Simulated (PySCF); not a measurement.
## C$_{7}$H$_{11}$NO: NMR shielding calculation

C$_{7}$H$_{11}$NO, SMILES CCNCCC#CC=O, computed with GIAO B97-2/6-31G* NMR shielding, non-relativistic, gas phase (PySCF 2.14.0).

The geometry comes from this level: GFN2-xTB. Figures and captions count atoms from 1; the log counts them from 0 in places.

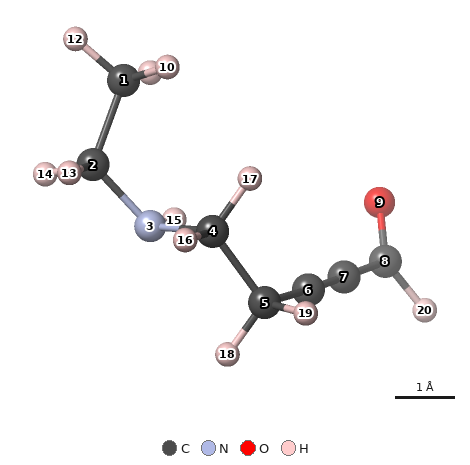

Fig. 1: The structure as given in the input (ball-and-stick view, seen at a tilt; atoms are numbered from 1 in the order of the input). Bond lengths as drawn: C–C 1.21 to 1.53 Å, C–H 1.09 to 1.11 Å, C–N 1.45 Å, C–O 1.20 Å and H–N 1.02 Å.

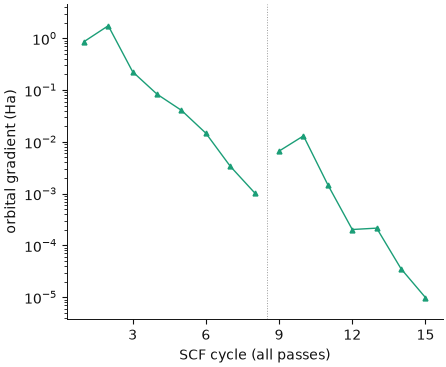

Fig. 2: Convergence of the self-consistent field: orbital gradient against the SCF cycle. The dotted line marks the change from a coarse to the final integration grid. The first 8 cycles use a coarse grid, the final grid takes over at cycle 9, and the field converges after 15 cycles in all.

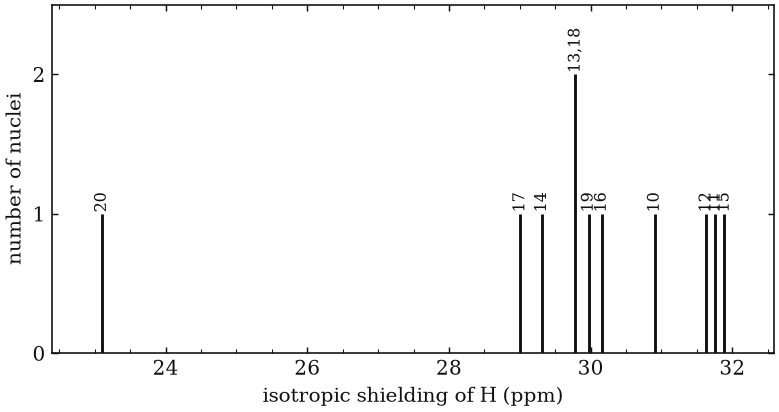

Fig. 3: Isotropic shieldings of the hydrogen nuclei in this fixed geometry, labelled by atom number; shielding grows to the right, so chemical shift grows to the left. The least shielded is H20 (23.1 ppm), the most shielded H15 (31.9 ppm).

The input and output of the run follow.

The input
```
{"job": {"xc": "B97-2", "basis": "6-31G*", "kind": "nmr", "pop": false}, "charge": 0, "multiplicity": 1}
C     -2.511484     0.955055     0.375427
C     -2.233704    -0.360255    -0.359020
N     -0.834230    -0.699290    -0.522479
C     -0.127218    -1.025392     0.699282
C      1.303663    -1.460232     0.353405
C      2.075016    -0.348226    -0.143412
C      2.686809     0.607766    -0.552559
C      3.396088     1.739557    -1.044427
O      2.940100     2.846184    -1.174994
H     -2.181350     0.902924     1.410388
H     -1.990701     1.776310    -0.113902
H     -3.577263     1.167270     0.367557
H     -2.714221    -1.187984     0.171257
H     -2.664574    -0.308014    -1.363107
H     -0.350582     0.057401    -0.999384
H     -0.652639    -1.860249     1.174067
H     -0.080246    -0.193045     1.421601
H      1.266224    -2.234828    -0.416830
H      1.797530    -1.869290     1.238573
H      4.447632     1.505016    -1.310260
```

The first line tells a small driver script what to run in PySCF; the rest is the geometry in Å.

Command:
```bash
OMP_NUM_THREADS=1 python <driver script> task.json out
```

The program's output
```
coarse grid: 16576 points
cycle   1  E = -403.0213029625  dE =  1.218e+00  |g| = 8.561e-01  |ddm| = 4.259e+00
cycle   2  E = -402.5252549761  dE =  4.960e-01  |g| = 1.745e+00  |ddm| = 3.968e+00
cycle   3  E = -403.1702990083  dE = -6.450e-01  |g| = 2.250e-01  |ddm| = 3.166e+00
cycle   4  E = -403.1821509217  dE = -1.185e-02  |g| = 8.316e-02  |ddm| = 3.178e-01
cycle   5  E = -403.1834501195  dE = -1.299e-03  |g| = 4.055e-02  |ddm| = 9.971e-02
cycle   6  E = -403.1838069244  dE = -3.568e-04  |g| = 1.469e-02  |ddm| = 4.234e-02
cycle   7  E = -403.1838598850  dE = -5.296e-05  |g| = 3.375e-03  |ddm| = 1.473e-02
cycle   8  E = -403.1838621164  dE = -2.231e-06  |g| = 1.035e-03  |ddm| = 4.226e-03
final grid: 159752 points
cycle   9  E = -403.1024875786  dE = -4.652e-05  |g| = 6.624e-03  |ddm| = 3.792e-02
cycle  10  E = -403.1024613351  dE =  2.624e-05  |g| = 1.304e-02  |ddm| = 2.014e-02
cycle  11  E = -403.1024968495  dE = -3.551e-05  |g| = 1.477e-03  |ddm| = 1.496e-02
cycle  12  E = -403.1024973650  dE = -5.156e-07  |g| = 2.030e-04  |ddm| = 1.566e-03
cycle  13  E = -403.1024973636  dE =  1.396e-09  |g| = 2.158e-04  |ddm| = 3.382e-04
cycle  14  E = -403.1024973753  dE = -1.164e-08  |g| = 3.537e-05  |ddm| = 2.011e-04
cycle  15  E = -403.1024973756  dE = -2.943e-10  |g| = 9.845e-06  |ddm| = 4.252e-05
converged SCF energy = -403.1024973756

GIAO shielding tensors (ppm)
atom      isotropic    diamagn.    paramagn.     s11        s22        s33       span
  0 C      179.481     250.048     -70.567    160.667    184.414    193.362     32.695
  1 C      150.768     240.369     -89.601    129.226    145.272    177.805     48.579
  2 N      216.629     321.947    -105.318    189.623    215.091    245.174     55.550
  3 C      148.242     247.220     -98.978    133.531    145.509    165.685     32.154
  4 C      172.645     250.101     -77.456    165.085    168.794    184.057     18.973
  5 C      102.297     265.484    -163.186     40.776     49.366    216.750    175.974
  6 C      119.873     271.502    -151.629     44.394     48.857    266.369    221.974
  7 C       31.782     246.661    -214.879    -47.840     25.793    117.392    165.232
  8 O     -304.252     404.153    -708.405   -915.762   -407.617    410.622   1326.383
  9 H       30.902      31.567      -0.665     26.595     30.923     35.189      8.594
 10 H       31.760      31.738       0.023     28.115     30.364     36.802      8.687
 11 H       31.631      30.196       1.435     27.569     29.099     38.224     10.655
 12 H       29.783      30.454      -0.671     24.970     29.854     34.526      9.555
 13 H       29.309      30.239      -0.930     23.474     29.258     35.197     11.724
 14 H       31.889      35.960      -4.071     23.000     33.661     39.006     16.006
 15 H       30.154      32.040      -1.886     25.811     29.929     34.723      8.913
 16 H       29.004      33.503      -4.499     24.208     29.852     32.954      8.746
 17 H       29.787      29.104       0.682     25.796     28.547     35.017      9.221
 18 H       29.970      28.363       1.607     24.914     28.840     36.156     11.242
 19 H       23.097      22.004       1.093     20.428     21.656     27.208      6.780
```

Summary

- outcome: converged
- total energy: −403.102497 hartree
- HOMO: −6.04 eV
- LUMO: −1.53 eV
- dipole moment: 3.05 D
- isotropic shielding, C: 31.8 to 179.5 ppm
- isotropic shielding, N: 216.6 ppm
- isotropic shielding, O: −304.3 ppm
- isotropic shielding, H: 23.1 to 31.9 ppm
- hardware: 1 CPU thread, shared host
- wall time: 19 s
- peak memory: 0.76 GiB

Hardware used: one thread of Arm Neoverse V2. The machine was shared with other jobs.
